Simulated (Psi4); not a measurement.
# GeNH4 (charge −1): interaction calculation (part 1 of 2)

GeNH4, charge −1, computed with SAPT0/aug-cc-pVDZ, RHF (Psi4 1.11).

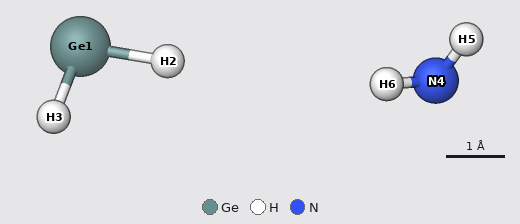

Figure 1. The structure (ball-and-stick view, seen at a tilt; atoms are numbered from 1 in the order of the input). Sticks mark near contacts. Bond lengths as drawn: Ge–H 1.59 Å and H–N 1.03 Å.

## Input file (calc.py)
```python
import psi4

psi4.set_memory(1600000000)
psi4.set_num_threads(1)
psi4.core.set_output_file('geh4n.out', False)

geom = psi4.geometry("""
0 1
Ge    -0.570100     0.405100    -0.263700
H      0.783000     0.743600     0.509000
H     -0.212900    -1.148700    -0.245300
--
-1 1
N      4.696520     2.713710     2.184090
H      4.672430     3.156610     3.110800
H      4.044830     1.929460     2.309870
units angstrom
symmetry c1
no_reorient
no_com
""")

psi4.set_options({
    'basis': 'aug-cc-pVDZ',
    'reference': 'rhf',
    'scf_type': 'df',
    'df_basis_scf': 'def2-universal-jkfit',
})

result = psi4.energy('sapt0')
print(f'total energy {result:.8f} hartree = {result * 27.211386:.5f} eV')
```

Run on 1 thread of Intel Xeon @ 2.50GHz (Skylake/Cascade Lake), 176 GiB of memory available, shared host.

Launch command:
```bash
python calc.py
```

## Output
```
=> Loading Basis Set <=

    Name: AUG-CC-PVDZ
    Role: ORBITAL
    Keyword: BASIS

   => Loading Basis Set <=

    Name: AUG-CC-PVDZ
    Role: ORBITAL
    Keyword: BASIS

  //>>>>>>>>>>>>>>>>>>>>>>>>>>>>>>>>>>>//
  //              Dimer HF             //
  //<<<<<<<<<<<<<<<<<<<<<<<<<<<<<<<<<<<//

   => Loading Basis Set <=

    Name: AUG-CC-PVDZ
    Role: ORBITAL
    Keyword: BASIS

         ---------------------------------------------------------
                                   SCF
                              RHF Reference
                        1 Threads,   1525 MiB Core
         ---------------------------------------------------------

  ==> Geometry <==

    Molecular point group: c1
    Full point group: C1

    Geometry (in Angstrom), charge = -1, multiplicity = 1:

       Center              X                  Y                   Z               Mass
    ------------   -----------------  -----------------  -----------------  -----------------
         GE          -0.570100000000     0.405100000000    -0.263700000000    73.921177761000
         H            0.783000000000     0.743600000000     0.509000000000     1.007825032230
         H           -0.212900000000    -1.148700000000    -0.245300000000     1.007825032230
         N            4.696520000000     2.713710000000     2.184090000000    14.003074004430
         H            4.672430000000     3.156610000000     3.110800000000     1.007825032230
         H            4.044830000000     1.929460000000     2.309870000000     1.007825032230

  Running in c1 symmetry.

  Rotational constants: A =      0.51755  B =      0.03018  C =      0.02859 [cm^-1]
  Rotational constants: A =  15515.89557  B =    904.71347  C =    857.19926 [MHz]
  Nuclear repulsion =   55.288178217035224

  Charge       = -1
  Multiplicity = 1
  Electrons    = 44
  Nalpha       = 22
  Nbeta        = 22

  ==> Algorithm <==

  SCF Algorithm Type is DF.
  DIIS enabled.
  MOM disabled.
  Fractional occupation disabled.
  Guess Type is SAD.
  Energy threshold   = 1.00e-08
  Density threshold  = 1.00e-08
  Integral threshold = 1.00e-12

  ==> Primary Basis <==

  Basis Set: AUG-CC-PVDZ
    Blend: AUG-CC-PVDZ
    Number of shells: 43
    Number of basis functions: 95
    Number of Cartesian functions: 100
    Spherical Harmonics?: true
    Max angular momentum: 2

   => Loading Basis Set <=

    Name: DEF2-UNIVERSAL-JKFIT
    Role: JKFIT
    Keyword: DF_BASIS_SCF

  ==> Integral Setup <==

  DFHelper Memory: AOs need 0.030 GiB; user supplied 1.118 GiB.
  SCF_SUBTYPE=INCORE selected. In-core MEM_DF algorithm will be used.
  Using in-core AOs.

  ==> MemDFJK: Density-Fitted J/K Matrices <==

    J tasked:                   Yes
    K tasked:                   Yes
    wK tasked:                   No
    Memory [MiB]:              1144
    Algorithm:                 Core
    Schwarz Cutoff:           1E-12
    Mask sparsity (%):       6.8698
    Fitting Condition:        1E-10

   => Auxiliary Basis Set <=

  Basis Set: DEF2-UNIVERSAL-JKFIT
    Blend: DEF2-UNIVERSAL-JKFIT
    Number of shells: 109
    Number of basis functions: 415
    Number of Cartesian functions: 544
    Spherical Harmonics?: true
    Max angular momentum: 5

  Minimum eigenvalue in the overlap matrix is 1.6035592103E-03.
  Reciprocal condition number of the overlap matrix is 2.6704558035E-04.
    Using symmetric orthogonalization.

  ==> Pre-Iterations <==

  SCF Guess: Superposition of Atomic Densities via on-the-fly atomic UHF (no occupation information).

   -------------------------
    Irrep   Nso     Nmo
   -------------------------
     A         95      95
   -------------------------
    Total      95      95
   -------------------------

  ==> Iterations <==

                           Total Energy        Delta E     RMS |[F,P]|

   @DF-RHF iter SAD: -2126.63712336522167   -2.12664e+03   0.00000e+00
   @DF-RHF iter   1: -2131.24293698175234   -4.60581e+00   1.27095e-02 DIIS/ADIIS
   @DF-RHF iter   2: -2130.83824901619619    4.04688e-01   1.09974e-02 DIIS/ADIIS
   @DF-RHF iter   3: -2131.82555123343991   -9.87302e-01   5.61439e-03 DIIS/ADIIS
   @DF-RHF iter   4: -2131.95500124038972   -1.29450e-01   1.95400e-03 DIIS/ADIIS
   @DF-RHF iter   5: -2131.97945341828017   -2.44522e-02   2.98349e-04 DIIS/ADIIS
   @DF-RHF iter   6: -2131.98061018519229   -1.15677e-03   6.21688e-05 DIIS
   @DF-RHF iter   7: -2131.98065127549398   -4.10903e-05   2.98817e-05 DIIS
   @DF-RHF iter   8: -2131.98065800357426   -6.72808e-06   1.33186e-05 DIIS
   @DF-RHF iter   9: -2131.98065945257667   -1.44900e-06   5.53315e-06 DIIS
   @DF-RHF iter  10: -2131.98065976036742   -3.07791e-07   1.42861e-06 DIIS
   @DF-RHF iter  11: -2131.98065978505974   -2.46923e-08   1.32261e-07 DIIS
   @DF-RHF iter  12: -2131.98065978550221   -4.42469e-10   6.11290e-08 DIIS
   @DF-RHF iter  13: -2131.98065978556815   -6.59384e-11   1.47954e-08 DIIS
   @DF-RHF iter  14: -2131.98065978558361   -1.54614e-11   4.51263e-09 DIIS
  Energy and wave function converged.

  ==> Post-Iterations <==

    Orbital Energies [Eh]
    ---------------------

    Doubly Occupied:

       1A   -405.216632     2A    -52.117201     3A    -46.206522
       4A    -46.204643     5A    -46.204189     6A    -15.237083
       7A     -7.131447     8A     -5.109129     9A     -5.101337
      10A     -5.098610    11A     -1.576447    12A     -1.572821
      13A     -1.569544    14A     -1.563511    15A     -1.559388
      16A     -0.763576    17A     -0.588708    18A     -0.348054
      19A     -0.291025    20A     -0.253810    21A     -0.144016
      22A     -0.049445

    Virtual:

      23A      0.075987    24A      0.106990    25A      0.139067
      26A      0.145895    27A      0.166081    28A      0.185509
      29A      0.199895    30A      0.220589    31A      0.255961
      32A      0.261690    33A      0.275756    34A      0.288249
      35A      0.289416    36A      0.291142    37A      0.347693
      38A      0.388659    39A      0.393219    40A      0.408605
      41A      0.425801    42A      0.438101    43A      0.453094
      44A      0.515318    45A      0.528615    46A      0.532919
      47A      0.543307    48A      0.551189    49A      0.557316
      50A      0.590160    51A      0.615008    52A      0.624577
      53A      0.626375    54A      0.657482    55A      0.730221
      56A      0.745253    57A      0.759099    58A      0.794202
      59A      0.822964    60A      0.831569    61A      0.857646
      62A      0.867388    63A      0.885056    64A      0.978808
      65A      1.021850    66A      1.035109    67A      1.086284
      68A      1.122479    69A      1.159894    70A      1.194703
      71A      1.202925    72A      1.358383    73A      1.413918
      74A      1.502261    75A      1.598721    76A      1.613134
      77A      1.916164    78A      1.987842    79A      2.030698
      80A      2.083216    81A      2.127194    82A      2.160618
      83A      2.226502    84A      2.272128    85A      2.276315
      86A      2.372726    87A      2.463655    88A      2.613498
      89A      2.688846    90A      2.778616    91A      3.027345
      92A      3.093806    93A      3.167077    94A      3.499653
      95A      3.812699

    Final Occupation by Irrep:
              A
    DOCC [    22 ]
    NA   [    22 ]
    NB   [    22 ]

  @DF-RHF Final Energy: -2131.98065978558361

   => Energetics <=

    Nuclear Repulsion Energy =             55.2881782170352238
    One-Electron Energy =               -3086.7233978846957143
    Two-Electron Energy =                 899.4545598820766372
    Total Energy =                      -2131.9806597855840664

Computation Completed

Properties will be evaluated at   0.000000,   0.000000,   0.000000 [a0]

Properties computed using the SCF density matrix

 Multipole Moments:

 ------------------------------------------------------------------------------------
     Multipole            Electronic (a.u.)      Nuclear  (a.u.)        Total (a.u.)
 ------------------------------------------------------------------------------------

 L = 1.  Multiply by 2.5417464519 to convert [e a0] to [Debye]
 Dipole X            :        -54.0461320           45.2018710           -8.8442610
 Dipole Y            :        -74.3448969           69.2398298           -5.1050671
 Dipole Z            :        -27.3171778           23.6869611           -3.6302167
 Magnitude           :                                                   10.8379489

 ------------------------------------------------------------------------------------

	total time  =          4 seconds =       0.07 minutes

  //>>>>>>>>>>>>>>>>>>>>>>>>>>>>>>>>>>>//
  //            Monomer A HF           //
  //<<<<<<<<<<<<<<<<<<<<<<<<<<<<<<<<<<<//

  ==> Geometry <==

    Molecular point group: c1
    Full point group: C1

    Geometry (in Angstrom), charge = 0, multiplicity = 1:

       Center              X                  Y                   Z               Mass
    ------------   -----------------  -----------------  -----------------  -----------------
         GE          -0.570100000000     0.405100000000    -0.263700000000    73.921177761000
         H            0.783000000000     0.743600000000     0.509000000000     1.007825032230
         H           -0.212900000000    -1.148700000000    -0.245300000000     1.007825032230
      Gh(N)           4.696520000000     2.713710000000     2.184090000000    14.003074004430
      Gh(H)           4.672430000000     3.156610000000     3.110800000000     1.007825032230
      Gh(H)           4.044830000000     1.929460000000     2.309870000000     1.007825032230

  Running in c1 symmetry.

  Rotational constants: A =      0.51755  B =      0.03018  C =      0.02859 [cm^-1]
  Rotational constants: A =  15515.89557  B =    904.71347  C =    857.19926 [MHz]
  Nuclear repulsion =   21.473702028079792

  Charge       = 0
  Multiplicity = 1
  Electrons    = 34
  Nalpha       = 17
  Nbeta        = 17

  ==> Iterations <==

                           Total Energy        Delta E     RMS |[F,P]|

   @DF-RHF iter SAD: -2071.82033632063985   -2.07182e+03   0.00000e+00
   @DF-RHF iter   1: -2075.92584667159508   -4.10551e+00   1.07137e-02 DIIS/ADIIS
   @DF-RHF iter   2: -2076.41020499490514   -4.84358e-01   3.26595e-03 DIIS/ADIIS
   @DF-RHF iter   3: -2076.44363714760220   -3.34322e-02   2.50019e-04 DIIS/ADIIS
   @DF-RHF iter   4: -2076.44450960275481   -8.72455e-04   5.66650e-05 DIIS
   @DF-RHF iter   5: -2076.44457864153901   -6.90388e-05   1.19409e-05 DIIS
   @DF-RHF iter   6: -2076.44458181955815   -3.17802e-06   1.72514e-06 DIIS
   @DF-RHF iter   7: -2076.44458187498276   -5.54246e-08   2.31374e-07 DIIS
   @DF-RHF iter   8: -2076.44458187576492   -7.82165e-10   1.75668e-08 DIIS
   @DF-RHF iter   9: -2076.44458187576538   -4.54747e-13   2.69441e-09 DIIS
  Energy and wave function converged.

  ==> Post-Iterations <==

    Final Occupation by Irrep:
              A
    DOCC [    17 ]
    NA   [    17 ]
    NB   [    17 ]

  @DF-RHF Final Energy: -2076.44458187576538

   => Energetics <=

    Nuclear Repulsion Energy =             21.4737020280797921
    One-Electron Energy =               -2938.0811747363936774
    Two-Electron Energy =                 840.1628908325484417
    Total Energy =                      -2076.4445818757653797

Computation Completed

Properties will be evaluated at   0.000000,   0.000000,   0.000000 [a0]

Properties computed using the SCF density matrix

 Multipole Moments:

 ------------------------------------------------------------------------------------
     Multipole            Electronic (a.u.)      Nuclear  (a.u.)        Total (a.u.)
 ------------------------------------------------------------------------------------
```

The Psi4 run behind this (6 atoms in its input) needed 14 s of wall time on one thread of Intel Xeon Platinum 8259CL (Skylake/Cascade Lake). The machine was shared, so the time is rough.
